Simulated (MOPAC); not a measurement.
# Run report: B2H6O2, property calculation

System: B2H6O2, SMILES [BH2-]1[OH+][BH2-][OH+]1.
Method: RM1, RHF, COSMO solvent chloroform (MOPAC 23.2.5).

The geometry comes from this level: PBE0-D4/def2-TZVP.

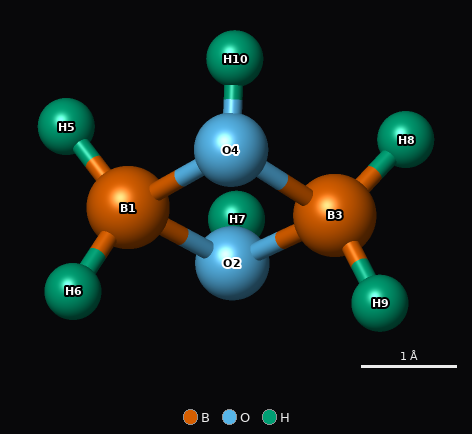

**Figure 1.** The structure (ball-and-stick view, seen at a tilt; atoms are numbered from 1 in the order of the input).

The input (mol.mop):
```
rm1 charge=0 super pi 1scf pl itry=59 mullik eps=4.71 aux(precision=6) threads=1
job B2H6O2

B     -0.454300 1     0.871100 1    -0.485000 1
O     -1.010100 1    -0.446200 1     0.134100 1
B      0.389600 1    -0.696200 1     0.771200 1
O      0.974600 1     0.554700 1     0.049600 1
H     -0.497800 1     0.855800 1    -1.688200 1
H     -0.907900 1     1.818900 1     0.085900 1
H     -1.225800 1    -1.099300 1    -0.535700 1
H      0.888100 1    -1.718000 1     0.374900 1
H      0.345300 1    -0.508400 1     1.951400 1
H      1.581300 1     0.316300 1    -0.655300 1
```

Hardware: 1 thread of Arm Neoverse V2, 64 GiB of memory available, shared host.

Launched with:
```bash
mopac mol.mop
```

Output:
```
MOPAC v23.2.5
RM1 CALCULATION RESULTS

 *  RM1        - The RM1 Hamiltonian to be used
 *
 *
 *
 *                 CHARGE ON SYSTEM = 0
 *
 *
 *
 *  EPS=4.71   - USE COSMO IMPLICIT SOLVATION MODEL
 *  1SCF       - DO 1 SCF AND THEN STOP
 *  THREADS=1  - MULTI-THREADING NOT USED
 *  ITRY=      - DO A MAXIMUM OF    59 ITERATIONS FOR SCF
 *  AUX        - OUTPUT AUXILIARY INFORMATION
 *  SUPER      - PRINT SUPERDELOCALIZABILITIES
 *  MULLIK     - THE MULLIKEN ANALYSIS TO BE PERFORMED
 *  PI         - BONDS MATRIX, SPLIT INTO SIGMA-PI-DELL COMPONENTS, TO BE PRINTED
 *  PL         - MONITOR CONVERGENCE IN DENSITY MATRIX
rm1 charge=0 super pi 1scf pl itry=59 mullik eps=4.71 aux(precision=6) threads=1
 job B2H6O2

   ATOM   CHEMICAL          X               Y               Z
  NUMBER   SYMBOL      (ANGSTROMS)     (ANGSTROMS)     (ANGSTROMS)

     1       B         -0.45430000  *   0.87110000  *  -0.48500000  *
     2       O         -1.01010000  *  -0.44620000  *   0.13410000  *
     3       B          0.38960000  *  -0.69620000  *   0.77120000  *
     4       O          0.97460000  *   0.55470000  *   0.04960000  *
     5       H         -0.49780000  *   0.85580000  *  -1.68820000  *
     6       H         -0.90790000  *   1.81890000  *   0.08590000  *
     7       H         -1.22580000  *  -1.09930000  *  -0.53570000  *
     8       H          0.88810000  *  -1.71800000  *   0.37490000  *
     9       H          0.34530000  *  -0.50840000  *   1.95140000  *
    10       H          1.58130000  *   0.31630000  *  -0.65530000  *

          CARTESIAN COORDINATES

    NO.       ATOM           X           Y           Z

     1         B         -0.4543      0.8711     -0.4850
     2         O         -1.0101     -0.4462      0.1341
     3         B          0.3896     -0.6962      0.7712
     4         O          0.9746      0.5547      0.0496
     5         H         -0.4978      0.8558     -1.6882
     6         H         -0.9079      1.8189      0.0859
     7         H         -1.2258     -1.0993     -0.5357
     8         H          0.8881     -1.7180      0.3749
     9         H          0.3453     -0.5084      1.9514
    10         H          1.5813      0.3163     -0.6553

 DATA ARE NOT AVAILABLE FOR ELEMENT NO.  5

          SOME ELEMENTS HAVE BEEN SPECIFIED FOR WHICH
          NO PARAMETERS ARE AVAILABLE.  CALCULATION STOPPED.

          Parameters for some elements are missing

           Empirical Formula: H6 O2 B2  =    10 atoms

 *                                                                            *
 *     Error and normal termination messages reported in this calculation     *
 *                                                                            *
 * Parameters for some elements are missing                                   *
 * JOB ENDED NORMALLY                                                         *
 *                                                                            *

 TOTAL JOB TIME:             0.00 SECONDS

 == MOPAC DONE ==
```

What the run reported:

- outcome: refused by the program

Diagnosis:

Some settings of this run were drawn to be unusual or wrong. The program refused the input: “Parameters for some elements are missing”
